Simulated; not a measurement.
Molecular dynamics of TaN₂H₅OF₂ (part 1 of 5)

System: TaN₂H₅OF₂.
Method: RKS PBE-D4/def2-SVP.

It belongs to a series of runs on one base structure; here: dynamics from the start. Figures and captions count atoms from 1; the log counts them from 0 in places.

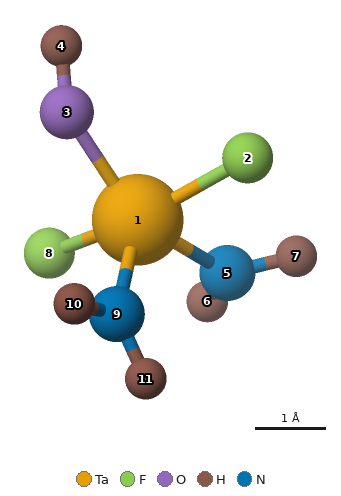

*The structure as given in the input (ball-and-stick view, seen at a tilt; atoms are numbered from 1 in the order of the input). Sticks mark near contacts.*

Bond lengths as drawn: F–Ta 1.92 to 1.93 Å, H–N 1.02 to 1.03 Å, H–O 0.97 Å, N–Ta 1.97 to 2.00 Å and O–Ta 1.92 Å.

Input
```yaml
crystal:
  periodic: [false, false, false]
  atoms:
    - { symbol: Ta, position_ang: [-0.232379, -0.373017, -0.029053] }
    - { symbol: F, position_ang: [1.61078, -0.926985, -0.11106] }
    - { symbol: O, position_ang: [0.002816, 0.049099, 1.827682] }
    - { symbol: H, position_ang: [0.53646, 0.5631, 2.453921] }
    - { symbol: "N", position_ang: [0.166115, 0.213923, -1.899772] }
    - { symbol: H, position_ang: [-0.39438, 0.914915, -2.395738] }
    - { symbol: H, position_ang: [1.084569, 0.095967, -2.339402] }
    - { symbol: F, position_ang: [-1.636666, 0.928687, -0.182943] }
    - { symbol: "N", position_ang: [-1.207591, -2.077392, -0.148304] }
    - { symbol: H, position_ang: [-1.516232, -2.606174, 0.674339] }
    - { symbol: H, position_ang: [-1.473193, -2.557822, -1.01257] }
basis:
  gaussian: { orbitals: def2-SVP }
hamiltonian:
  xc: pbe
  dispersion: d4
md:
  timestep: 0.5
  n_steps: 150
  ensemble: nve
  temperature: 300.0
  initial_velocities: maxwell_boltzmann
  seed: 882268
```

Hardware: 2 threads of Intel Xeon @ 2.50GHz (Skylake/Cascade Lake), 12 GiB of memory available, shared host.

Command:
```bash
dft run input.yaml --threads 2 --pin off --max-ram 3072MiB --backend cpu --events-out ev --progress --plain --runs-dir out
```

The program's output
```
Engine: dft, x86_64-unknown-linux-gnu
Functional definition: PBE
  parameter kappa = 0.804
  parameter beta = 0.06672455060314922
  exchange = pbe_x(kappa = kappa, mu = beta*pi^2/3)
  correlation = pbe_c(beta = beta)
1377 factors; their error is unknown
mean field evaluation 1: about -12059.2959 eV, gradient 1.1e2 eV
mean field evaluation 2: about -11865.4020 eV, gradient 2.9e2 eV
mean field evaluation 4: about -12082.3864 eV, gradient 2.3e1 eV
mean field evaluation 8: about -12083.3357 eV, gradient 4.0e-1 eV
mean field evaluation 16: about -12083.2647 eV, gradient 2.4e-3 eV
mean field -12083.26466865 eV, -444.0517862418 hartree, gradient 1.5e-5 eV, S^2 0.000000; 0 other end points of the search recorded, 0 dependent functions left out
the calculation of the forces begins
reference -12083.26473650 eV, -444.0517887355 hartree; 29, 29 occupied and 98, 98 virtual orbitals, 1377 factors
md step     0: t =     0.00 fs  T =   300.0 K  F+E_penalty+E_count = -12083.46222611 eV  E_kin = 0.349002 eV  conserved = -12083.11322412 eV  (33 SCF iters)
these checks for a lower state are left out or cut short: starts, cluster_reference, orbital_swaps, neighbouring_geometries, increment
1377 factors; their error is unknown
mean field -12083.26143010 eV, -444.0516672273 hartree, gradient 1.5e-5 eV, S^2 0.000000; 0 other end points of the search recorded, 0 dependent functions left out
the calculation of the forces begins
reference -12083.26149793 eV, -444.0516697203 hartree; 29, 29 occupied and 98, 98 virtual orbitals, 1377 factors
md step     1: t =     0.50 fs  T =   297.4 K  F+E_penalty+E_count = -12083.45908052 eV  E_kin = 0.345937 eV  conserved = -12083.11314358 eV  (31 SCF iters, 3 dispersion substeps)
[... from here on the SCF iterations and repeated set-up lines of each step are left out, up to the last step ...]
md step     2: t =     1.00 fs  T =   290.3 K  F+E_penalty+E_count = -12083.45070583 eV  E_kin = 0.337773 eV  conserved = -12083.11293277 eV  (31 SCF iters, 3 dispersion substeps)
md step     3: t =     1.50 fs  T =   281.7 K  F+E_penalty+E_count = -12083.44035754 eV  E_kin = 0.327666 eV  conserved = -12083.11269139 eV  (31 SCF iters, 3 dispersion substeps)
md step     4: t =     2.00 fs  T =   274.4 K  F+E_penalty+E_count = -12083.43177311 eV  E_kin = 0.319241 eV  conserved = -12083.11253223 eV  (31 SCF iters, 3 dispersion substeps)
md step     5: t =     2.50 fs  T =   270.7 K  F+E_penalty+E_count = -12083.42744235 eV  E_kin = 0.314919 eV  conserved = -12083.11252306 eV  (31 SCF iters, 3 dispersion substeps)
md step     6: t =     3.00 fs  T =   270.7 K  F+E_penalty+E_count = -12083.42755797 eV  E_kin = 0.314903 eV  conserved = -12083.11265520 eV  (31 SCF iters, 3 dispersion substeps)
md step     7: t =     3.50 fs  T =   272.7 K  F+E_penalty+E_count = -12083.43012649 eV  E_kin = 0.317269 eV  conserved = -12083.11285716 eV  (31 SCF iters, 3 dispersion substeps)
md step     8: t =     4.00 fs  T =   274.2 K  F+E_penalty+E_count = -12083.43204685 eV  E_kin = 0.319008 eV  conserved = -12083.11303850 eV  (31 SCF iters, 3 dispersion substeps)
md step     9: t =     4.50 fs  T =   272.8 K  F+E_penalty+E_count = -12083.43050815 eV  E_kin = 0.317378 eV  conserved = -12083.11313031 eV  (31 SCF iters, 3 dispersion substeps)
md step    10: t =     5.00 fs  T =   267.3 K  F+E_penalty+E_count = -12083.42408068 eV  E_kin = 0.310977 eV  conserved = -12083.11310353 eV  (31 SCF iters, 3 dispersion substeps)
md step    11: t =     5.50 fs  T =   258.1 K  F+E_penalty+E_count = -12083.41318714 eV  E_kin = 0.300217 eV  conserved = -12083.11297031 eV  (31 SCF iters, 3 dispersion substeps)
md step    12: t =     6.00 fs  T =   246.8 K  F+E_penalty+E_count = -12083.39991064 eV  E_kin = 0.287132 eV  conserved = -12083.11277893 eV  (32 SCF iters, 3 dispersion substeps)
md step    13: t =     6.50 fs  T =   236.1 K  F+E_penalty+E_count = -12083.38722173 eV  E_kin = 0.274618 eV  conserved = -12083.11260361 eV  (32 SCF iters, 3 dispersion substeps)
md step    14: t =     7.00 fs  T =   228.0 K  F+E_penalty+E_count = -12083.37780934 eV  E_kin = 0.265288 eV  conserved = -12083.11252109 eV  (32 SCF iters, 3 dispersion substeps)
md step    15: t =     7.50 fs  T =   223.8 K  F+E_penalty+E_count = -12083.37290009 eV  E_kin = 0.260325 eV  conserved = -12083.11257469 eV  (31 SCF iters, 3 dispersion substeps)
md step    16: t =     8.00 fs  T =   222.5 K  F+E_penalty+E_count = -12083.37162115 eV  E_kin = 0.258878 eV  conserved = -12083.11274299 eV  (32 SCF iters, 3 dispersion substeps)
md step    17: t =     8.50 fs  T =   222.1 K  F+E_penalty+E_count = -12083.37134872 eV  E_kin = 0.258405 eV  conserved = -12083.11294341 eV  (32 SCF iters, 3 dispersion substeps)
md step    18: t =     9.00 fs  T =   220.0 K  F+E_penalty+E_count = -12083.36897892 eV  E_kin = 0.255905 eV  conserved = -12083.11307382 eV  (32 SCF iters, 3 dispersion substeps)
md step    19: t =     9.50 fs  T =   214.4 K  F+E_penalty+E_count = -12083.36248408 eV  E_kin = 0.249414 eV  conserved = -12083.11306989 eV  (32 SCF iters, 3 dispersion substeps)
md step    20: t =    10.00 fs  T =   205.4 K  F+E_penalty+E_count = -12083.35189781 eV  E_kin = 0.238958 eV  conserved = -12083.11293962 eV  (32 SCF iters, 3 dispersion substeps)
md step    21: t =    10.50 fs  T =   194.7 K  F+E_penalty+E_count = -12083.33920367 eV  E_kin = 0.226449 eV  conserved = -12083.11275461 eV  (33 SCF iters, 3 dispersion substeps)
md step    22: t =    11.00 fs  T =   184.5 K  F+E_penalty+E_count = -12083.32725589 eV  E_kin = 0.214651 eV  conserved = -12083.11260482 eV  (32 SCF iters, 3 dispersion substeps)
md step    23: t =    11.50 fs  T =   177.0 K  F+E_penalty+E_count = -12083.31840572 eV  E_kin = 0.205857 eV  conserved = -12083.11254889 eV  (33 SCF iters, 3 dispersion substeps)
md step    24: t =    12.00 fs  T =   172.8 K  F+E_penalty+E_count = -12083.31358232 eV  E_kin = 0.200990 eV  conserved = -12083.11259199 eV  (33 SCF iters, 3 dispersion substeps)
md step    25: t =    12.50 fs  T =   171.5 K  F+E_penalty+E_count = -12083.31217798 eV  E_kin = 0.199480 eV  conserved = -12083.11269830 eV  (33 SCF iters, 3 dispersion substeps)
md step    26: t =    13.00 fs  T =   171.7 K  F+E_penalty+E_count = -12083.31257482 eV  E_kin = 0.199756 eV  conserved = -12083.11281903 eV  (33 SCF iters, 3 dispersion substeps)
md step    27: t =    13.50 fs  T =   171.9 K  F+E_penalty+E_count = -12083.31290078 eV  E_kin = 0.199987 eV  conserved = -12083.11291362 eV  (33 SCF iters, 3 dispersion substeps)
md step    28: t =    14.00 fs  T =   170.8 K  F+E_penalty+E_count = -12083.31168152 eV  E_kin = 0.198725 eV  conserved = -12083.11295691 eV  (33 SCF iters, 3 dispersion substeps)
md step    29: t =    14.50 fs  T =   167.9 K  F+E_penalty+E_count = -12083.30825582 eV  E_kin = 0.195317 eV  conserved = -12083.11293833 eV  (33 SCF iters, 3 dispersion substeps)
md step    30: t =    15.00 fs  T =   163.4 K  F+E_penalty+E_count = -12083.30294461 eV  E_kin = 0.190082 eV  conserved = -12083.11286284 eV  (33 SCF iters, 3 dispersion substeps)
md step    31: t =    15.50 fs  T =   158.3 K  F+E_penalty+E_count = -12083.29695798 eV  E_kin = 0.184203 eV  conserved = -12083.11275454 eV  (33 SCF iters, 3 dispersion substeps)
md step    32: t =    16.00 fs  T =   154.2 K  F+E_penalty+E_count = -12083.29199352 eV  E_kin = 0.179337 eV  conserved = -12083.11265700 eV  (33 SCF iters, 3 dispersion substeps)
md step    33: t =    16.50 fs  T =   152.1 K  F+E_penalty+E_count = -12083.28954941 eV  E_kin = 0.176931 eV  conserved = -12083.11261869 eV  (33 SCF iters, 3 dispersion substeps)
md step    34: t =    17.00 fs  T =   152.6 K  F+E_penalty+E_count = -12083.29018939 eV  E_kin = 0.177525 eV  conserved = -12083.11266458 eV  (32 SCF iters, 3 dispersion substeps)
md step    35: t =    17.50 fs  T =   155.1 K  F+E_penalty+E_count = -12083.29318057 eV  E_kin = 0.180406 eV  conserved = -12083.11277435 eV  (33 SCF iters, 3 dispersion substeps)
md step    36: t =    18.00 fs  T =   158.1 K  F+E_penalty+E_count = -12083.29681501 eV  E_kin = 0.183925 eV  conserved = -12083.11289004 eV  (32 SCF iters, 3 dispersion substeps)
md step    37: t =    18.50 fs  T =   160.2 K  F+E_penalty+E_count = -12083.29928577 eV  E_kin = 0.186332 eV  conserved = -12083.11295382 eV  (33 SCF iters, 3 dispersion substeps)
md step    38: t =    19.00 fs  T =   160.4 K  F+E_penalty+E_count = -12083.29956039 eV  E_kin = 0.186615 eV  conserved = -12083.11294531 eV  (33 SCF iters, 3 dispersion substeps)
md step    39: t =    19.50 fs  T =   158.9 K  F+E_penalty+E_count = -12083.29770638 eV  E_kin = 0.184820 eV  conserved = -12083.11288660 eV  (33 SCF iters, 3 dispersion substeps)
md step    40: t =    20.00 fs  T =   156.2 K  F+E_penalty+E_count = -12083.29458449 eV  E_kin = 0.181769 eV  conserved = -12083.11281598 eV  (33 SCF iters, 3 dispersion substeps)
md step    41: t =    20.50 fs  T =   153.5 K  F+E_penalty+E_count = -12083.29127990 eV  E_kin = 0.178520 eV  conserved = -12083.11275971 eV  (33 SCF iters, 3 dispersion substeps)
md step    42: t =    21.00 fs  T =   151.3 K  F+E_penalty+E_count = -12083.28868523 eV  E_kin = 0.175959 eV  conserved = -12083.11272581 eV  (32 SCF iters, 3 dispersion substeps)
md step    43: t =    21.50 fs  T =   150.1 K  F+E_penalty+E_count = -12083.28734922 eV  E_kin = 0.174635 eV  conserved = -12083.11271427 eV  (33 SCF iters, 3 dispersion substeps)
md step    44: t =    22.00 fs  T =   150.2 K  F+E_penalty+E_count = -12083.28745671 eV  E_kin = 0.174730 eV  conserved = -12083.11272639 eV  (33 SCF iters, 3 dispersion substeps)
md step    45: t =    22.50 fs  T =   151.3 K  F+E_penalty+E_count = -12083.28881112 eV  E_kin = 0.176048 eV  conserved = -12083.11276295 eV  (33 SCF iters, 3 dispersion substeps)
md step    46: t =    23.00 fs  T =   153.0 K  F+E_penalty+E_count = -12083.29083487 eV  E_kin = 0.178017 eV  conserved = -12083.11281800 eV  (32 SCF iters, 3 dispersion substeps)
md step    47: t =    23.50 fs  T =   154.6 K  F+E_penalty+E_count = -12083.29267458 eV  E_kin = 0.179799 eV  conserved = -12083.11287542 eV  (33 SCF iters, 3 dispersion substeps)
md step    48: t =    24.00 fs  T =   155.2 K  F+E_penalty+E_count = -12083.29345460 eV  E_kin = 0.180542 eV  conserved = -12083.11291308 eV  (33 SCF iters, 3 dispersion substeps)
md step    49: t =    24.50 fs  T =   154.5 K  F+E_penalty+E_count = -12083.29261856 eV  E_kin = 0.179707 eV  conserved = -12083.11291202 eV  (33 SCF iters, 3 dispersion substeps)
md step    50: t =    25.00 fs  T =   152.4 K  F+E_penalty+E_count = -12083.29021145 eV  E_kin = 0.177343 eV  conserved = -12083.11286839 eV  (33 SCF iters, 3 dispersion substeps)
md step    51: t =    25.50 fs  T =   149.7 K  F+E_penalty+E_count = -12083.28692618 eV  E_kin = 0.174126 eV  conserved = -12083.11279991 eV  (33 SCF iters, 3 dispersion substeps)
md step    52: t =    26.00 fs  T =   147.1 K  F+E_penalty+E_count = -12083.28382775 eV  E_kin = 0.171089 eV  conserved = -12083.11273902 eV  (33 SCF iters, 3 dispersion substeps)
md step    53: t =    26.50 fs  T =   145.4 K  F+E_penalty+E_count = -12083.28186510 eV  E_kin = 0.169151 eV  conserved = -12083.11271367 eV  (33 SCF iters, 3 dispersion substeps)
md step    54: t =    27.00 fs  T =   145.0 K  F+E_penalty+E_count = -12083.28144680 eV  E_kin = 0.168715 eV  conserved = -12083.11273205 eV  (33 SCF iters, 3 dispersion substeps)
md step    55: t =    27.50 fs  T =   145.7 K  F+E_penalty+E_count = -12083.28230694 eV  E_kin = 0.169524 eV  conserved = -12083.11278329 eV  (32 SCF iters, 3 dispersion substeps)
md step    56: t =    28.00 fs  T =   146.8 K  F+E_penalty+E_count = -12083.28365511 eV  E_kin = 0.170805 eV  conserved = -12083.11285026 eV  (33 SCF iters, 3 dispersion substeps)
md step    57: t =    28.50 fs  T =   147.4 K  F+E_penalty+E_count = -12083.28444083 eV  E_kin = 0.171525 eV  conserved = -12083.11291575 eV  (33 SCF iters, 3 dispersion substeps)
md step    58: t =    29.00 fs  T =   146.7 K  F+E_penalty+E_count = -12083.28363933 eV  E_kin = 0.170680 eV  conserved = -12083.11295909 eV  (33 SCF iters, 3 dispersion substeps)
md step    59: t =    29.50 fs  T =   144.1 K  F+E_penalty+E_count = -12083.28058806 eV  E_kin = 0.167631 eV  conserved = -12083.11295717 eV  (33 SCF iters, 3 dispersion substeps)
md step    60: t =    30.00 fs  T =   139.6 K  F+E_penalty+E_count = -12083.27533687 eV  E_kin = 0.162438 eV  conserved = -12083.11289929 eV  (33 SCF iters, 3 dispersion substeps)
md step    61: t =    30.50 fs  T =   134.1 K  F+E_penalty+E_count = -12083.26879957 eV  E_kin = 0.155999 eV  conserved = -12083.11280081 eV  (33 SCF iters, 3 dispersion substeps)
md step    62: t =    31.00 fs  T =   128.8 K  F+E_penalty+E_count = -12083.26250780 eV  E_kin = 0.149807 eV  conserved = -12083.11270083 eV  (33 SCF iters, 3 dispersion substeps)
md step    63: t =    31.50 fs  T =   125.0 K  F+E_penalty+E_count = -12083.25801032 eV  E_kin = 0.145368 eV  conserved = -12083.11264240 eV  (33 SCF iters, 3 dispersion substeps)
md step    64: t =    32.00 fs  T =   123.4 K  F+E_penalty+E_count = -12083.25620755 eV  E_kin = 0.143556 eV  conserved = -12083.11265144 eV  (33 SCF iters, 3 dispersion substeps)
md step    65: t =    32.50 fs  T =   124.0 K  F+E_penalty+E_count = -12083.25694772 eV  E_kin = 0.144222 eV  conserved = -12083.11272535 eV  (33 SCF iters, 3 dispersion substeps)
md step    66: t =    33.00 fs  T =   125.7 K  F+E_penalty+E_count = -12083.25906209 eV  E_kin = 0.146226 eV  conserved = -12083.11283561 eV  (33 SCF iters, 3 dispersion substeps)
md step    67: t =    33.50 fs  T =   127.1 K  F+E_penalty+E_count = -12083.26081504 eV  E_kin = 0.147878 eV  conserved = -12083.11293729 eV  (33 SCF iters, 3 dispersion substeps)
md step    68: t =    34.00 fs  T =   126.9 K  F+E_penalty+E_count = -12083.26060634 eV  E_kin = 0.147620 eV  conserved = -12083.11298585 eV  (33 SCF iters, 3 dispersion substeps)
md step    69: t =    34.50 fs  T =   124.4 K  F+E_penalty+E_count = -12083.25766871 eV  E_kin = 0.144714 eV  conserved = -12083.11295490 eV  (33 SCF iters, 3 dispersion substeps)
md step    70: t =    35.00 fs  T =   120.0 K  F+E_penalty+E_count = -12083.25247700 eV  E_kin = 0.139626 eV  conserved = -12083.11285056 eV  (33 SCF iters, 3 dispersion substeps)
md step    71: t =    35.50 fs  T =   115.1 K  F+E_penalty+E_count = -12083.24664767 eV  E_kin = 0.133934 eV  conserved = -12083.11271388 eV  (33 SCF iters, 3 dispersion substeps)
md step    72: t =    36.00 fs  T =   111.5 K  F+E_penalty+E_count = -12083.24229996 eV  E_kin = 0.129694 eV  conserved = -12083.11260572 eV  (33 SCF iters, 3 dispersion substeps)
md step    73: t =    36.50 fs  T =   110.5 K  F+E_penalty+E_count = -12083.24111512 eV  E_kin = 0.128536 eV  conserved = -12083.11257930 eV  (33 SCF iters, 3 dispersion substeps)
md step    74: t =    37.00 fs  T =   112.5 K  F+E_penalty+E_count = -12083.24351644 eV  E_kin = 0.130863 eV  conserved = -12083.11265312 eV  (33 SCF iters, 3 dispersion substeps)
md step    75: t =    37.50 fs  T =   116.5 K  F+E_penalty+E_count = -12083.24838399 eV  E_kin = 0.135585 eV  conserved = -12083.11279863 eV  (33 SCF iters, 3 dispersion substeps)
md step    76: t =    38.00 fs  T =   120.8 K  F+E_penalty+E_count = -12083.25349624 eV  E_kin = 0.140546 eV  conserved = -12083.11295010 eV  (33 SCF iters, 3 dispersion substeps)
md step    77: t =    38.50 fs  T =   123.4 K  F+E_penalty+E_count = -12083.25654122 eV  E_kin = 0.143505 eV  conserved = -12083.11303582 eV  (33 SCF iters, 3 dispersion substeps)
md step    78: t =    39.00 fs  T =   123.1 K  F+E_penalty+E_count = -12083.25621697 eV  E_kin = 0.143202 eV  conserved = -12083.11301507 eV  (33 SCF iters, 3 dispersion substeps)
md step    79: t =    39.50 fs  T =   120.3 K  F+E_penalty+E_count = -12083.25286104 eV  E_kin = 0.139963 eV  conserved = -12083.11289830 eV  (33 SCF iters, 3 dispersion substeps)
md step    80: t =    40.00 fs  T =   116.5 K  F+E_penalty+E_count = -12083.24829810 eV  E_kin = 0.135559 eV  conserved = -12083.11273901 eV  (33 SCF iters, 3 dispersion substeps)
md step    81: t =    40.50 fs  T =   113.8 K  F+E_penalty+E_count = -12083.24501348 eV  E_kin = 0.132406 eV  conserved = -12083.11260701 eV  (33 SCF iters, 3 dispersion substeps)
md step    82: t =    41.00 fs  T =   113.9 K  F+E_penalty+E_count = -12083.24506894 eV  E_kin = 0.132512 eV  conserved = -12083.11255713 eV  (32 SCF iters, 3 dispersion substeps)
md step    83: t =    41.50 fs  T =   117.4 K  F+E_penalty+E_count = -12083.24923947 eV  E_kin = 0.136630 eV  conserved = -12083.11260957 eV  (32 SCF iters, 3 dispersion substeps)
md step    84: t =    42.00 fs  T =   123.7 K  F+E_penalty+E_count = -12083.25668861 eV  E_kin = 0.143943 eV  conserved = -12083.11274527 eV  (33 SCF iters, 3 dispersion substeps)
md step    85: t =    42.50 fs  T =   131.0 K  F+E_penalty+E_count = -12083.26526667 eV  E_kin = 0.152353 eV  conserved = -12083.11291358 eV  (33 SCF iters, 3 dispersion substeps)
md step    86: t =    43.00 fs  T =   136.9 K  F+E_penalty+E_count = -12083.27231484 eV  E_kin = 0.159267 eV  conserved = -12083.11304762 eV  (33 SCF iters, 3 dispersion substeps)
md step    87: t =    43.50 fs  T =   139.8 K  F+E_penalty+E_count = -12083.27571802 eV  E_kin = 0.162630 eV  conserved = -12083.11308783 eV  (33 SCF iters, 3 dispersion substeps)
md step    88: t =    44.00 fs  T =   139.1 K  F+E_penalty+E_count = -12083.27483457 eV  E_kin = 0.161827 eV  conserved = -12083.11300766 eV  (33 SCF iters, 3 dispersion substeps)
md step    89: t =    44.50 fs  T =   135.9 K  F+E_penalty+E_count = -12083.27088905 eV  E_kin = 0.158054 eV  conserved = -12083.11283542 eV  (33 SCF iters, 3 dispersion substeps)
md step    90: t =    45.00 fs  T =   132.3 K  F+E_penalty+E_count = -12083.26652201 eV  E_kin = 0.153872 eV  conserved = -12083.11265010 eV  (34 SCF iters, 3 dispersion substeps)
md step    91: t =    45.50 fs  T =   130.7 K  F+E_penalty+E_count = -12083.26456725 eV  E_kin = 0.152021 eV  conserved = -12083.11254627 eV  (34 SCF iters, 3 dispersion substeps)
md step    92: t =    46.00 fs  T =   132.4 K  F+E_penalty+E_count = -12083.26660947 eV  E_kin = 0.154029 eV  conserved = -12083.11258017 eV  (33 SCF iters, 3 dispersion substeps)
md step    93: t =    46.50 fs  T =   137.0 K  F+E_penalty+E_count = -12083.27213203 eV  E_kin = 0.159398 eV  conserved = -12083.11273411 eV  (33 SCF iters, 3 dispersion substeps)
```
